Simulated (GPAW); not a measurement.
# STM contrast on 1T-BiSI monolayer

Aim: Tersoff-Hamann images of 1T-BiSI monolayer at several biases.

Program: GPAW 26.7.0. Level of theory: GPAW, PAW setups; layer in a repeated cell with vacuum, relaxation of atoms and in-plane cell, in the first sound run; inputs show where later runs differ. Results are calculated unless marked as measured.

## 1. Set-up

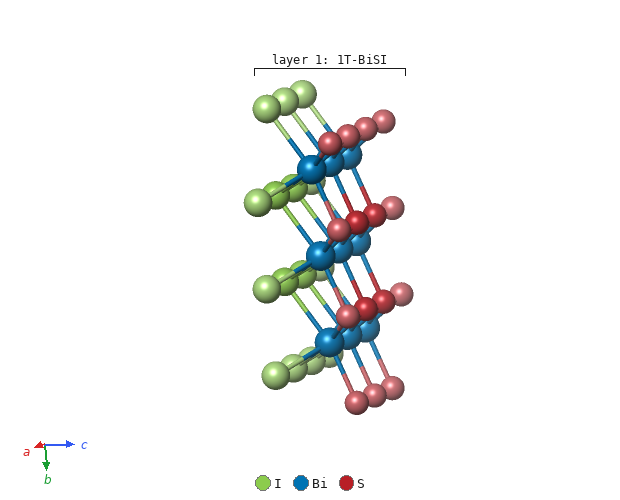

The cell as given, from the side, with the c axis across the page (iodine green, bismuth blue, sulfur red). 2×2×1 cells are drawn. Some periodic images of atoms are drawn too.

The cell holds 3 atoms: 1 I, 1 Bi and 1 S. Cell: a = 4.237 Å, b = 4.237 Å, c = 18.971 Å, α = 90.0°, β = 90.0°, γ = 120.0°. Vacuum lies along c.

## 2. Relaxing the atoms

The atoms are relaxed first, since the surface dipole, and with it the work function, follows the positions of the outer layers.

File run.py:

```python
import json
import numpy as np
from ase import Atoms
from ase.filters import FrechetCellFilter
from ase.optimize import BFGS
from gpaw import GPAW, PW

slab = Atoms(
    ['I', 'Bi', 'S'],
    positions=[
        [2.11850, 1.22312, 8.00000],
        [0.00000, 0.00000, 9.84917],
        [-0.00000, 2.44623, 10.97129]],
    cell=[[4.237, 0.0, 0.0], [-2.1185, 3.66935, 0.0], [0.0, 0.0, 18.9713]],
    pbc=[True, True, True])

slab.calc = GPAW(mode=PW(600), xc='PBE', kpts={'size': (9, 9, 1), 'gamma': True},
                 occupations={'name': 'fermi-dirac', 'width': 0.05}, nbands='160%',
                 convergence={'density': 1e-05}, maxiter=200,
                 symmetry={'tolerance': 1e-3}, txt='slab.txt')
result = {}
# The in-plane cell is free; stress needs a cell that repeats along all three vectors
path = []
opt = BFGS(FrechetCellFilter(slab, mask=[1, 1, 0, 0, 0, 1]), maxstep=0.2)
opt.attach(lambda: path.append((slab.get_potential_energy(), slab.positions.tolist(), slab.get_forces().tolist())))
result['relaxed'] = bool(opt.run(fmax=0.02, steps=45))
result['path'] = path
result['cell'] = slab.cell.tolist()
print('in-plane lattice', slab.cell.cellpar().round(4)[[0, 1, 5]])
energy = slab.get_potential_energy()
fermi = slab.calc.get_fermi_level()
v = slab.calc.get_electrostatic_potential().mean((0, 1)) - fermi
n = slab.calc.get_pseudo_density().mean((0, 1))
L = slab.cell[2, 2]
z = np.arange(len(v)) * L / len(v)
low, high = slab.positions[:, 2].min(), slab.positions[:, 2].max()
below, above = np.interp([low - 5.8, high + 5.8], z, v)
slopes = [np.interp(x, z, np.gradient(v, z)) for x in (low - 5.8, high + 5.8)]
eps = np.array([[slab.calc.get_eigenvalues(k, s) for k in range(len(slab.calc.get_ibz_k_points()))]
                for s in range(slab.calc.get_number_of_spins())]) - fermi
top, bottom = eps[eps < 0].max(), eps[eps > 0].min()
dipole = slab.get_dipole_moment()[2]
print(f'energy {energy:.4f} eV, Fermi level {fermi:.4f} eV, dipole {dipole:.5f} e A')
print(f'potential 5.8 A off the faces, from the Fermi level: lower {below:.4f} eV, upper {above:.4f} eV')
print(f'slope of the potential there: lower {slopes[0]:.5f}, upper {slopes[1]:.5f} eV/A')
print(f'nearest levels on the mesh: {top:.4f} and {bottom:.4f} eV')
print('magnetic moment', round(slab.get_magnetic_moment(), 3))
result.update(energy=energy, fermi=fermi, dipole=dipole, below=below, above=above, slopes=slopes, edges=[top, bottom],
              z=z.tolist(), v=v.tolist(), n=n.tolist(), positions=slab.positions.tolist(),
              forces=slab.get_forces(apply_constraint=False).tolist(), moments=slab.get_magnetic_moments().tolist())
json.dump(result, open('result.json', 'w'))
```

Started as:

```console
> OMP_NUM_THREADS=1 OPENBLAS_NUM_THREADS=1 python run.py
```

Output:

```text
Step          Energy          fmax
BFGS:    0      -11.115330        1.727501
BFGS:    1      -11.201296        1.435599
BFGS:    2      -11.387136        0.412128
BFGS:    3      -11.398742        0.292267
BFGS:    4      -11.407092        0.366594
BFGS:    5      -11.422577        0.424295
BFGS:    6      -11.444206        0.389851
BFGS:    7      -11.461951        0.232538
BFGS:    8      -11.470083        0.077694
BFGS:    9      -11.470973        0.004377
in-plane lattice [  4.1894   4.1894 120.    ]
energy -11.4710 eV, Fermi level -1.9178 eV, dipole -0.04856 e A
potential 5.8 A off the faces, from the Fermi level: lower 5.2415 eV, upper 5.3591 eV
slope of the potential there: lower -0.03055, upper -0.03052 eV/A
nearest levels on the mesh: -1.0332 and 0.9009 eV
magnetic moment 0.0
```

The job ended after 4.4 min (1 thread of AMD EPYC 7R13 (Zen 3), shared host; peak memory 0.43 GiB).

This step gave:

| Property | Result |
| --- | --- |
| dipole along the normal | -0.04856 e·Å |
| levels nearest the Fermi level on the mesh | -1.033, 0.9009 eV from the Fermi level |

The electrostatic potential energy of an electron (without an applied field's), less the Fermi level, planar mean by z:

| z (Å) | electrostatic potential energy of an electron (without an applied field's), less the Fermi level, planar mean (eV) |
| --- | --- |
| 0 | 5.30 |
| 2 | 5.24 |
| 4 | 5.18 |
| 6 | 4.80 |
| 8 | -10.1 |
| 10 | -14.3 |
| 12 | 2.61 |
| 14 | 5.44 |
| 16 | 5.39 |
| 18 | 5.33 |

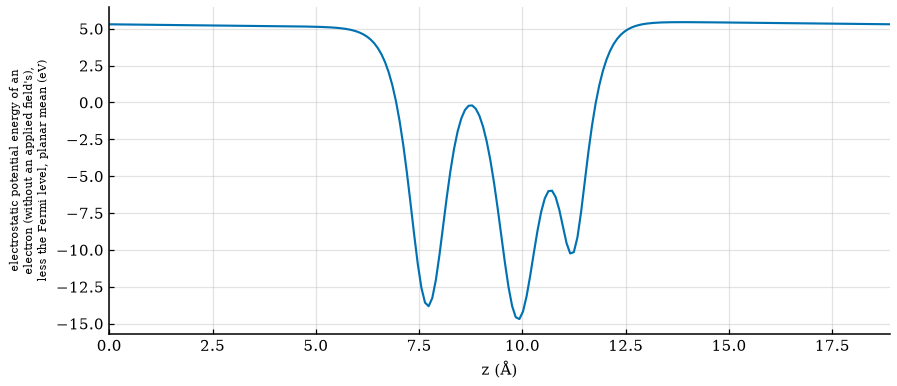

Electrostatic potential energy of an electron (without an applied field's), less the Fermi level, planar mean, plotted against z.

The pseudo valence density, planar mean oscillates, so the rows of the table below give means over windows of 1 Å about each position, cut where the curve ends. Its maxima inside the range that stand out by 2 % of the span (Å: e/Å³): 7.2: 0.254, 8.3: 0.273, 9.8: 0.963. Its minima: 7.7: 0.123, 8.8: 0.181.

Table of pseudo valence density, planar mean by z; means over each step:

| z (Å) | pseudo valence density, planar mean (e/Å³) |
| --- | --- |
| 4 | 5.7e-5 |
| 5 | 0.00117 |
| 6 | 0.0225 |
| 7 | 0.179 |
| 8 | 0.207 |
| 9 | 0.248 |
| 10 | 0.719 |
| 11 | 0.315 |
| 12 | 0.140 |
| 13 | 0.0106 |
| 14 | 5.0e-4 |
| 15 | 2.5e-5 |

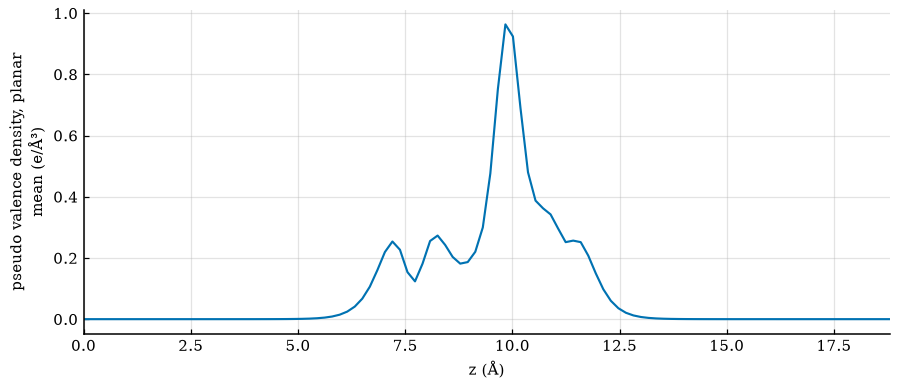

Pseudo valence density, planar mean against z.

The relaxation lowered the energy of the cell by 0.356 eV (energies extrapolated to zero smearing; the optimiser's log prints free energies). The largest force left on a free atom is 0.0044 eV/Å.

## 3. Plane waves, PBE

With the geometry fixed, the planar mean of the potential gives the vacuum level on each side.

This step: GPAW, PAW setups; slab in vacuum (GPAW 26.7.0).

The cell differs from the one that the last finished run ended in (c 18.971 → 19.520 Å).

File run.py:

```python
import json
import numpy as np
from ase import Atoms
from ase.dft.stm import STM
from gpaw import GPAW, PW

slab = Atoms(
    ['I', 'Bi', 'S'],
    positions=[
        [2.09468, 1.20936, 8.00000],
        [-0.00000, -0.00000, 10.18494],
        [0.00000, 2.41872, 11.52005]],
    cell=[[4.18935, -0.0, 0.0], [-2.09468, 3.62808, 0.0], [0.0, 0.0, 19.52]],
    pbc=[True, True, False])

slab.calc = GPAW(mode=PW(400), xc='PBE', kpts={'size': (9, 9, 1), 'gamma': True},
                 occupations={'name': 'fermi-dirac', 'width': 0.05}, nbands='160%',
                 convergence={'density': 1e-05}, maxiter=200,
                 poissonsolver={'dipolelayer': 'xy'},
                 symmetry={'tolerance': 1e-3}, txt='slab.txt')
result = {}
energy = slab.get_potential_energy()
fermi = slab.calc.get_fermi_level()
v = slab.calc.get_electrostatic_potential().mean((0, 1)) - fermi
n = slab.calc.get_pseudo_density().mean((0, 1))
L = slab.cell[2, 2]
z = np.arange(len(v)) * L / len(v)
low, high = slab.positions[:, 2].min(), slab.positions[:, 2].max()
below, above = np.interp([low - 5.8, high + 5.8], z, v)
slopes = [np.interp(x, z, np.gradient(v, z)) for x in (low - 5.8, high + 5.8)]
eps = np.array([[slab.calc.get_eigenvalues(k, s) for k in range(len(slab.calc.get_ibz_k_points()))]
                for s in range(slab.calc.get_number_of_spins())]) - fermi
top, bottom = eps[eps < 0].max(), eps[eps > 0].min()
dipole = slab.get_dipole_moment()[2]
print(f'energy {energy:.4f} eV, Fermi level {fermi:.4f} eV, dipole {dipole:.5f} e A')
print(f'potential 5.8 A off the faces, from the Fermi level: lower {below:.4f} eV, upper {above:.4f} eV')
print(f'slope of the potential there: lower {slopes[0]:.5f}, upper {slopes[1]:.5f} eV/A')
print(f'nearest levels on the mesh: {top:.4f} and {bottom:.4f} eV')
print('magnetic moment', round(slab.get_magnetic_moment(), 3))
result.update(energy=energy, fermi=fermi, dipole=dipole, below=below, above=above, slopes=slopes, edges=[top, bottom],
              z=z.tolist(), v=v.tolist(), n=n.tolist(), positions=slab.positions.tolist(),
              forces=slab.get_forces(apply_constraint=False).tolist(), moments=slab.get_magnetic_moments().tolist())

# Images need the states of the whole zone, up to time reversal
slab.calc = slab.calc.fixed_density(symmetry={'point_group': False}, txt='states.txt', nbands='280%',
                                    convergence={'bands': 'CBM+2.3'})
stm = STM(slab)
result['stm'] = []
for bias in [-1.5, 2.0]:
    height = high + 4.0
    current = stm.get_averaged_current(bias, height)
    x, y, h = stm.scan(bias, current)
    i, f = divmod(height / L * stm.ldos.shape[2], 1)
    I = abs((1 - f) * stm.ldos[:, :, int(i)] + f * stm.ldos[:, :, int(i) + 1])
    print(f'bias {bias} V: mean current at 4.0 A {current:.4e}, corrugation {np.ptp(h):.4f} A')
    result['stm'].append(dict(bias=bias, current=current, h=(h - high).tolist(), I=I.tolist()))
json.dump(result, open('result.json', 'w'))
```

Output:

```text
energy -11.4155 eV, Fermi level -2.0277 eV, dipole -0.03471 e A
potential 5.8 A off the faces, from the Fermi level: lower 5.1095 eV, upper 5.5238 eV
slope of the potential there: lower 0.00007, upper 0.00014 eV/A
nearest levels on the mesh: -1.0200 and 0.9131 eV
magnetic moment 0.0
bias -1.5 V: mean current at 4.0 A 1.6837e-06, corrugation 0.3913 A
bias 2.0 V: mean current at 4.0 A 5.8984e-06, corrugation 0.2135 A
```

Wall time 56 s (1 thread); peak memory 0.46 GiB.

Numbers from this step:

```yaml
dipole_along_the_normal: -0.03471 e·Å
levels_nearest_the_fermi_level_on_the_mesh: -1.020, 0.9131 eV from the Fermi level
upper_work_function: 5.524 eV
lower_work_function: 5.109 eV
corrugation_minus_1p5: 0.3913 Å
corrugation_2: 0.2135 Å
upper_ionisation_energy: 6.544 eV
```

The electrostatic potential energy of an electron (without an applied field's), less the Fermi level, planar mean by z:

| z (Å) | electrostatic potential energy of an electron (without an applied field's), less the Fermi level, planar mean (eV) |
| --- | --- |
| 0 | 5.32 |
| 2 | 5.11 |
| 4 | 5.11 |
| 6 | 4.98 |
| 8 | -13.7 |
| 10 | -13.1 |
| 12 | -1.15 |
| 14 | 5.51 |
| 16 | 5.52 |
| 18 | 5.52 |

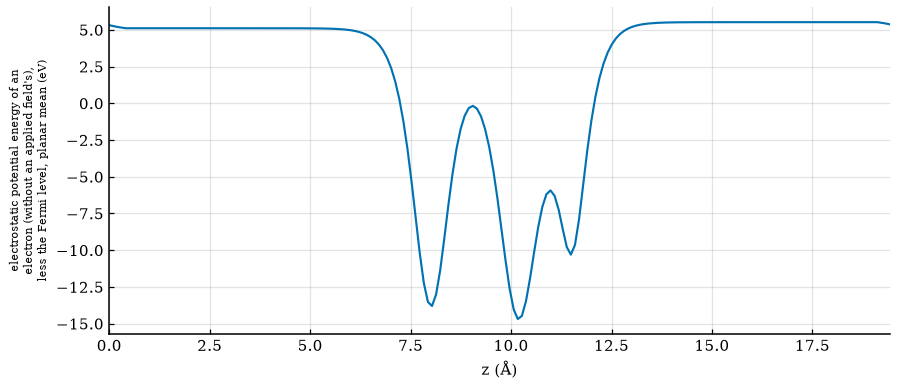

Electrostatic potential energy of an electron (without an applied field's), less the Fermi level, planar mean, plotted against z.

The pseudo valence density, planar mean oscillates, so the rows of the table below give means over windows of 1 Å about each position, cut where the curve ends. Its maxima inside the range that stand out by 2 % of the span (Å: e/Å³): 7.5: 0.254, 8.5: 0.274, 10.2: 0.978. Its minima: 7.9: 0.129, 9.2: 0.180.

Table of pseudo valence density, planar mean by z; means over each step:

| z (Å) | pseudo valence density, planar mean (e/Å³) |
| --- | --- |
| 4 | 2.4e-5 |
| 5 | 4.8e-4 |
| 6 | 0.00964 |
| 7 | 0.128 |
| 8 | 0.197 |
| 9 | 0.218 |
| 10 | 0.665 |
| 11 | 0.396 |
| 12 | 0.199 |
| 13 | 0.0266 |
| 14 | 0.00125 |
| 15 | 6.0e-5 |

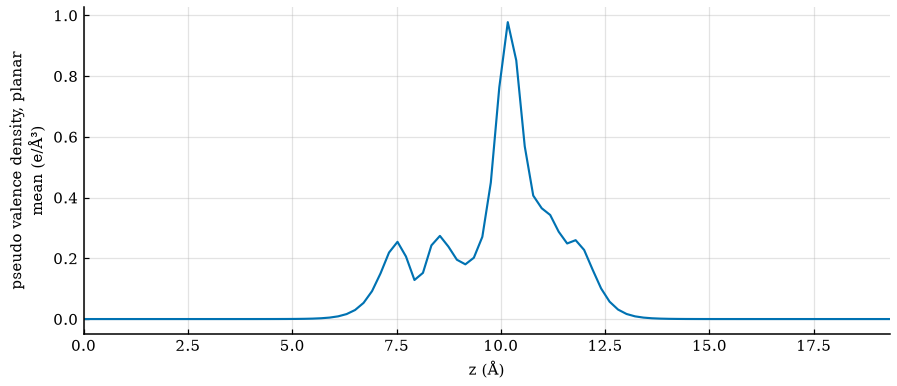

Pseudo valence density, planar mean, plotted against z.

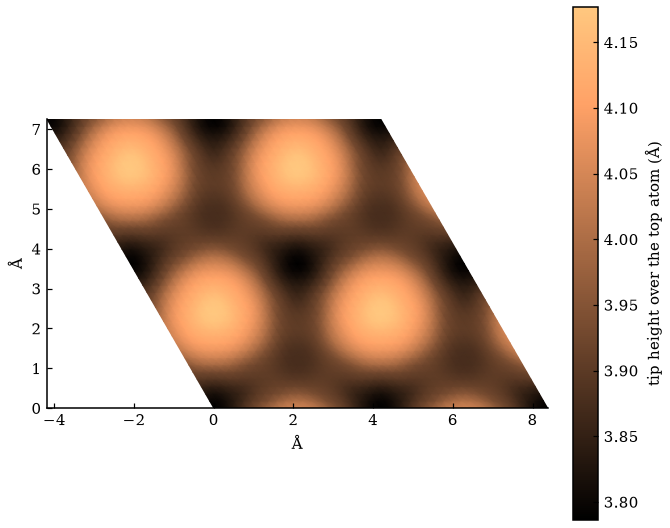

Tip height over the top atom over a1 and a2. Sample bias -1.5 V, constant current at the mean current 4.0 Å over the top atom. The cell is repeated, with its origin at the lower left corner.

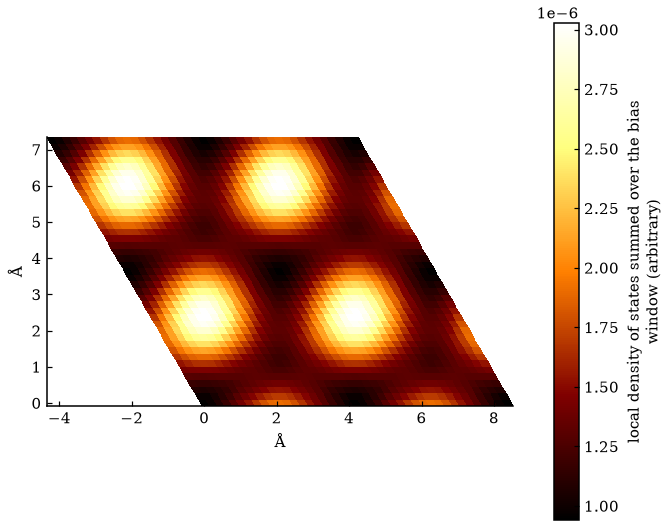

Local density of states summed over the bias window over a1 and a2. Sample bias -1.5 V, constant height 4.0 Å over the top atom. The cell is repeated, with its origin at the lower left corner.

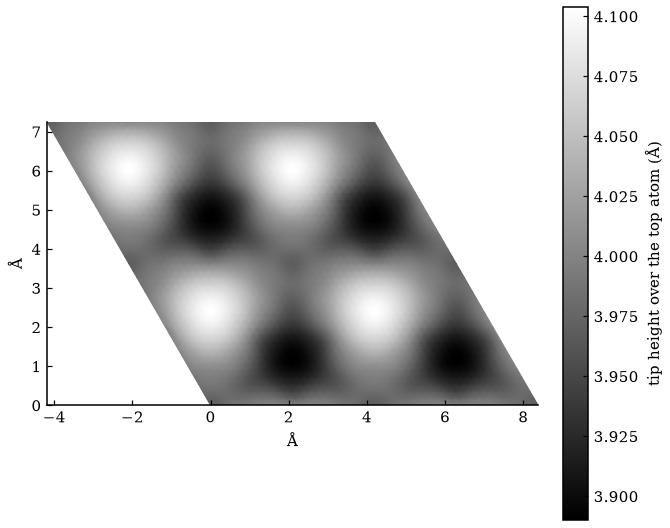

Tip height over the top atom over a1 and a2. Sample bias 2 V, constant current at the mean current 4.0 Å over the top atom. The cell is repeated, with its origin at the lower left corner.

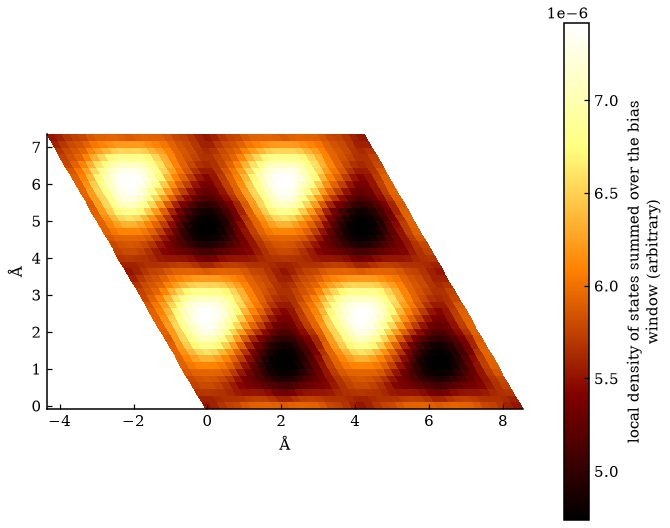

Local density of states summed over the bias window over a1 and a2. Sample bias 2 V, constant height 4.0 Å over the top atom. The cell is repeated, with its origin at the lower left corner.

The layer is gapped, so the Fermi level lies somewhere inside the gap, set by smearing and numerics, and these work functions are no property of the material; the band edges below the vacuum level are. The potential is flat to 1.4e-4 eV/Å where it is read, so the vacuum is wide enough.

## 4. A changed run

One more run, with changed settings.

run.py, as its differences from that of step 3:

```diff
@@ -3,3 +3,2 @@
 from ase import Atoms
-from ase.dft.stm import STM
 from gpaw import GPAW, PW
@@ -15,5 +14,5 @@
 
-slab.calc = GPAW(mode=PW(400), xc='PBE', kpts={'size': (9, 9, 1), 'gamma': True},
+slab.calc = GPAW(mode=PW(400), xc='pbe96', kpts={'size': (9, 9, 1), 'gamma': True},
                  occupations={'name': 'fermi-dirac', 'width': 0.05}, nbands='160%',
-                 convergence={'density': 1e-05}, maxiter=200,
+                 convergence={'density': 1e-05}, maxiter=50,
                  poissonsolver={'dipolelayer': 'xy'},
@@ -42,16 +41,2 @@
               forces=slab.get_forces(apply_constraint=False).tolist(), moments=slab.get_magnetic_moments().tolist())
-
-# Images need the states of the whole zone, up to time reversal
-slab.calc = slab.calc.fixed_density(symmetry={'point_group': False}, txt='states.txt', nbands='280%',
-                                    convergence={'bands': 'CBM+2.3'})
-stm = STM(slab)
-result['stm'] = []
-for bias in [-1.5, 2.0]:
-    height = high + 4.0
-    current = stm.get_averaged_current(bias, height)
-    x, y, h = stm.scan(bias, current)
-    i, f = divmod(height / L * stm.ldos.shape[2], 1)
-    I = abs((1 - f) * stm.ldos[:, :, int(i)] + f * stm.ldos[:, :, int(i) + 1])
-    print(f'bias {bias} V: mean current at 4.0 A {current:.4e}, corrugation {np.ptp(h):.4f} A')
-    result['stm'].append(dict(bias=bias, current=current, h=(h - high).tolist(), I=I.tolist()))
 json.dump(result, open('result.json', 'w'))
```

Output:

```text
NameError: Unknown functional: pbe96.
```

Run time: 0.69 s. Hardware: 1 thread; peak memory 0.1 GiB.

The input was rejected at the start.

The program's message: “NameError: Unknown functional: pbe96.”

The change that led to it: xc = "pbe96".

## 5. Results

```json
{
 "work function, upper and lower face (Fermi level placed in the gap by the smearing)": "5.524 and 5.109 eV",
 "ionisation energy from the upper face (highest filled level on the mesh)": "6.54 eV",
 "electron affinity from the upper face (lowest empty Kohn-Sham level on the mesh)": "4.61 eV",
 "dipole along the normal": "-0.0347 e Å",
 "corrugation at -1.5 V": "0.391 Å",
 "corrugation at 2 V": "0.214 Å"
}
```

What this shows: The corrugation at constant current is largest at -1.5 V, where the tip height varies by 0.39 Å over the cell. Negative sample bias images filled states, positive bias empty ones. The two faces differ by 0.41 eV, the step that the slab's dipole makes (e p/(ε0 A) gives 0.41 eV), so the dipole layer is needed. The levels nearest the Fermi level on the mesh lie 1.93 eV apart, so the slab is gapped there: the smearing puts the Fermi level inside the gap, and from either face the ionisation energy is the work function plus 1.0 eV. Both are Kohn-Sham levels on the mesh, and semilocal gaps are too small, so the affinity tends to come out too large and the ionisation energy too small. The images are of Tersoff-Hamann type: an s-wave tip, no tip-sample forces, heights closer than in a microscope. With elements this heavy, spin-orbit coupling can move band edges by tenths of an eV. The relaxation of atoms and cell ran in a fully periodic cell without the dipole layer, so the atoms of this polar layer felt a small spurious field. Biases count from a Fermi level whose place in the gap is arbitrary, so only their reach past the band edges has a meaning. The layer's cell and atoms come from the relaxation; spin-orbit coupling and temperature are left out.

[Logs are printed without paths, hosts, clocks, repeated set-up lines and the standing remarks that a program may print on its own settings, such as how far it seeks lower states.]

[Hosts, paths, dates, database ids (printed as entryN), source tags and the programs' standing remarks are cut or masked in the printed files.]
